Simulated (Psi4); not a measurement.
**Run report: PO, single-point calculation**

- system: PO (Phosphorus monoxide), multiplicity 2
- method: PBE0/def2-TZVPP, UKS (Psi4 1.11)

The geometry comes from this level: GFN2-xTB.

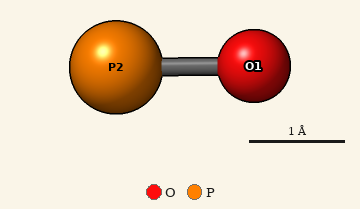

Figure 1. The structure as given in the input (ball-and-stick view, seen on its broad side; atoms are numbered from 1 in the order of the input).

Input file (job.inp)
```
memory 1600 mb

molecule {
  0 2
  O      0.000000     0.000000     0.000000
  P      0.000000     0.000000     1.455090
  units angstrom
  symmetry c1
}

set {
  basis     def2-TZVPP
  reference uks
  scf_type  df
  guess     sapgau
}

e, wfn = energy("pbe0", return_wfn=True)
```

Command:
```bash
psi4 -n 1 job.inp job.out
```

Output
```
Psi4 1.11 release

   => Loading Basis Set <=

    Name: DEF2-TZVPP
    Role: ORBITAL
    Keyword: BASIS

         ---------------------------------------------------------
                                   SCF
                              UKS Reference
                        1 Threads,   1525 MiB Core
         ---------------------------------------------------------

  ==> Geometry <==

    Molecular point group: c1
    Full point group: C_inf_v

    Geometry (in Angstrom), charge = 0, multiplicity = 2:

       Center              X                  Y                   Z               Mass
    ------------   -----------------  -----------------  -----------------  -----------------
         O            0.000000000000     0.000000000000    -0.959567409422    15.994914619570
         P            0.000000000000     0.000000000000     0.495522590578    30.973761998420

  Running in c1 symmetry.

  Rotational constants: A = ************  B =      0.75483  C =      0.75483 [cm^-1]
  Rotational constants: A = ************  B =  22629.23788  C =  22629.23788 [MHz]
  Nuclear repulsion =   43.640781862565198

  Charge       = 0
  Multiplicity = 2
  Electrons    = 23
  Nalpha       = 12
  Nbeta        = 11

  ==> Algorithm <==

  SCF Algorithm Type is DF.
  DIIS enabled.
  MOM disabled.
  Fractional occupation disabled.
  Guess Type is SAPGAU.
  Energy threshold   = 1.00e-06
  Density threshold  = 1.00e-06
  Integral threshold = 1.00e-12

  ==> Primary Basis <==

  Basis Set: DEF2-TZVPP
    Blend: DEF2-TZVPP
    Number of shells: 25
    Number of basis functions: 73
    Number of Cartesian functions: 84
    Spherical Harmonics?: true
    Max angular momentum: 3

  ==> DFT Potential <==

   => LibXC <=

    Version 7.1.2

   => Composite Functional: PBE0 <=

    PBE0 Hyb-GGA Exchange-Correlation Functional

    Deriv               =              1
    GGA                 =           TRUE
    Meta                =          FALSE

    Exchange Hybrid     =           TRUE
    MP2 Hybrid          =          FALSE

   => Exchange Functionals <=

    0.7500   Perdew, Burke & Ernzerhof

   => Exact (HF) Exchange <=

    0.2500               HF

   => Correlation Functionals <=

    1.0000   Perdew, Burke & Ernzerhof

   => LibXC Density Thresholds  <==

    XC_HYB_GGA_XC_PBEH:  1.00E-15

   => Molecular Quadrature <=

    Radial Scheme          =       TREUTLER
    Pruning Scheme         =           NONE
    Nuclear Scheme         =       TREUTLER

    Blocking Scheme        =         OCTREE
    BS radius alpha        =              1
    Pruning alpha          =              1
    Radial Points          =             75
    Spherical Points       =            302
    Total Points           =          42968
    Total Blocks           =            395
    Max Points             =            254
    Max Functions          =             72
    Weights Tolerance      =       1.00E-15

   => Loading Basis Set <=

    Name: (DEF2-TZVPP AUX)
    Role: JKFIT
    Keyword: DF_BASIS_SCF

   => Loading Basis Set <=

    Name: SAP_HELFEM_LARGE
    Role: ORBITAL
    Keyword: SAPGAU_BASIS

  ==> Integral Setup <==

  DFHelper Memory: AOs need 0.010 GiB; user supplied 1.038 GiB.
  SCF_SUBTYPE=INCORE selected. In-core MEM_DF algorithm will be used.
  Using in-core AOs.

  ==> MemDFJK: Density-Fitted J/K Matrices <==

    J tasked:                   Yes
    K tasked:                   Yes
    wK tasked:                   No
    Memory [MiB]:              1063
    Algorithm:                 Core
    Schwarz Cutoff:           1E-12
    Mask sparsity (%):       0.2252
    Fitting Condition:        1E-10

   => Auxiliary Basis Set <=

  Basis Set: (DEF2-TZVPP AUX)
    Blend: DEF2-UNIVERSAL-JKFIT
    Number of shells: 63
    Number of basis functions: 205
    Number of Cartesian functions: 248
    Spherical Harmonics?: true
    Max angular momentum: 4

  Cached 100.0% of DFT collocation blocks in 0.079 [GiB].

  Minimum eigenvalue in the overlap matrix is 3.4606875919E-03.
  Reciprocal condition number of the overlap matrix is 7.9693908513E-04.
    Using symmetric orthogonalization.

  ==> Pre-Iterations <==

   -------------------------------------------------------
    Irrep   Nso     Nmo     Nalpha   Nbeta   Ndocc  Nsocc
   -------------------------------------------------------
     A         73      73      12      11      11       1
   -------------------------------------------------------
    Total      73      73      12      11      11       1
   -------------------------------------------------------

  ==> Iterations <==

                           Total Energy        Delta E     RMS |[F,P]|

   @DF-UKS iter   1:  -415.94615127313443   -4.15946e+02   1.41970e-02 ADIIS/DIIS
   @DF-UKS iter   2:  -412.98128506051586    2.96487e+00   3.31764e-02 ADIIS/DIIS
   @DF-UKS iter   3:  -416.36385992626492   -3.38257e+00   2.23603e-03 ADIIS/DIIS
   @DF-UKS iter   4:  -416.36859607731839   -4.73615e-03   1.40452e-03 ADIIS/DIIS
   @DF-UKS iter   5:  -416.37293199835210   -4.33592e-03   4.53384e-04 ADIIS/DIIS
   @DF-UKS iter   6:  -416.37340540081146   -4.73402e-04   1.25810e-04 ADIIS/DIIS
   @DF-UKS iter   7:  -416.37343880606380   -3.34053e-05   2.10887e-05 DIIS
   @DF-UKS iter   8:  -416.37344002661462   -1.22055e-06   4.50986e-06 DIIS
   @DF-UKS iter   9:  -416.37344025961545   -2.33001e-07   2.65286e-06 DIIS
   @DF-UKS iter  10:  -416.37344038450516   -1.24890e-07   1.44936e-06 DIIS
   @DF-UKS iter  11:  -416.37344040775542   -2.32503e-08   2.03711e-07 DIIS
  Energy and wave function converged.

  ==> Post-Iterations <==

   Electrons on quadrature grid:
      Nalpha   =   12.0000015503 ; deviation = 1.550e-06
      Nbeta    =   11.0000012054 ; deviation = 1.205e-06
      Ntotal   =   23.0000027557 ; deviation = 2.756e-06

   @Spin Contamination Metric:   5.757035074E-03
   @S^2 Expected:                7.500000000E-01
   @S^2 Observed:                7.557570351E-01
   @S   Expected:                5.000000000E-01
   @S   Observed:                5.000000000E-01

    Orbital Energies [Eh]
    ---------------------

    Alpha Occupied:

       1A    -77.276158     2A    -19.241526     3A     -6.669955
       4A     -4.807875     5A     -4.805743     6A     -4.801534
       7A     -1.062494     8A     -0.574267     9A     -0.431087
      10A     -0.413385    11A     -0.408077    12A     -0.210614

    Alpha Virtual:

      13A     -0.119561    14A      0.025129    15A      0.221887
      16A      0.226202    17A      0.240074    18A      0.242424
      19A      0.245734    20A      0.276942    21A      0.361879
      22A      0.371144    23A      0.449754    24A      0.508283
      25A      0.508773    26A      0.636080    27A      0.809499
      28A      1.156459    29A      1.158709    30A      1.172322
      31A      1.173332    32A      1.183831    33A      1.185704
      34A      1.266339    35A      1.296875    36A      1.297665
      37A      1.411945    38A      1.415996    39A      1.465216
      40A      1.465881    41A      1.519164    42A      1.720789
      43A      1.721952    44A      1.836450    45A      2.148692
      46A      2.156571    47A      2.157365    48A      2.758998
      49A      2.761883    50A      2.871001    51A      3.561938
      52A      5.113512    53A      5.113551    54A      5.120582
      55A      5.125724    56A      5.165240    57A      5.165587
      58A      5.486719    59A      5.625037    60A      5.625950
      61A      5.918063    62A      5.923390    63A      6.079602
      64A      6.262768    65A      6.263711    66A      6.684391
      67A      6.684747    68A      6.870107    69A      7.243417
      70A      7.248013    71A      8.000003    72A     15.149251
      73A     43.475036

    Beta Occupied:

       1A    -77.272639     2A    -19.234322     3A     -6.666476
       4A     -4.805927     5A     -4.799863     6A     -4.793068
       7A     -1.048769     8A     -0.545226     9A     -0.408782
      10A     -0.389664    11A     -0.385780

    Beta Virtual:

      12A     -0.108386    13A     -0.071305    14A      0.035971
      15A      0.232387    16A      0.252722    17A      0.253744
      18A      0.276202    19A      0.280464    20A      0.290762
      21A      0.374024    22A      0.400881    23A      0.455288
      24A      0.510429    25A      0.520914    26A      0.644427
      27A      0.817936    28A      1.173715    29A      1.181469
      30A      1.182910    31A      1.194902    32A      1.201133
      33A      1.201217    34A      1.278794    35A      1.336106
      36A      1.336339    37A      1.422204    38A      1.454107
      39A      1.468050    40A      1.495130    41A      1.529702
      42A      1.738422    43A      1.738716    44A      1.846218
      45A      2.154235    46A      2.159359    47A      2.177883
      48A      2.765253    49A      2.786344    50A      2.880741
      51A      3.567108    52A      5.119516    53A      5.126837
      54A      5.130547    55A      5.137802    56A      5.174824
      57A      5.175044    58A      5.493275    59A      5.634592
      60A      5.634786    61A      5.919308    62A      5.936958
      63A      6.085718    64A      6.287072    65A      6.287195
      66A      6.687447    67A      6.707450    68A      6.878674
      69A      7.246924    70A      7.269678    71A      8.005945
      72A     15.154862    73A     43.481304

    Final Occupation by Irrep:
              A
    DOCC [    11 ]
    SOCC [     1 ]
    NA   [    12 ]
    NB   [    11 ]

  @DF-UKS Final Energy:  -416.37344040775542

   => Energetics <=

    Nuclear Repulsion Energy =             43.6407818625651984
    One-Electron Energy =                -662.0291679672445753
    Two-Electron Energy =                 225.9070409536273587
    DFT Exchange-Correlation Energy =     -23.8920952567033780
    Empirical Dispersion Energy =           0.0000000000000000
    VV10 Nonlocal Energy =                  0.0000000000000000
    Total Energy =                       -416.3734404077554245

  UHF NO Occupations:
  HONO-2 :   10  A 1.9992261
  HONO-1 :   11  A 1.9980302
  HONO-0 :   12  A 1.0000000
  LUNO+0 :   13  A 0.0019698
  LUNO+1 :   14  A 0.0007739
  LUNO+2 :   15  A 0.0000799
  LUNO+3 :   16  A 0.0000454

Computation Completed

Properties will be evaluated at   0.000000,   0.000000,   0.000000 [a0]

Properties computed using the SCF density matrix

 Multipole Moments:

 ------------------------------------------------------------------------------------
     Multipole            Electronic (a.u.)      Nuclear  (a.u.)        Total (a.u.)
 ------------------------------------------------------------------------------------

 L = 1.  Multiply by 2.5417464519 to convert [e a0] to [Debye]
 Dipole X            :          0.0000000            0.0000000            0.0000000
 Dipole Y            :         -0.0000000            0.0000000           -0.0000000
 Dipole Z            :          1.2416820           -0.4605270            0.7811549
 Magnitude           :                                                    0.7811549

 ------------------------------------------------------------------------------------

	total time  =          3 seconds =       0.05 minutes

    Psi4 run time: 0:00:02.88
```

Key numbers

```csv
quantity,value
outcome,converged
total energy,−416.373440 hartree
basis functions,73
⟨S²⟩,0.756
dipole moment,1.99 D
hardware,"1 thread of Intel Xeon (Granite Rapids), 16 GiB of memory available, shared host"
wall time,4.8 s
peak memory,0.29 GiB
```
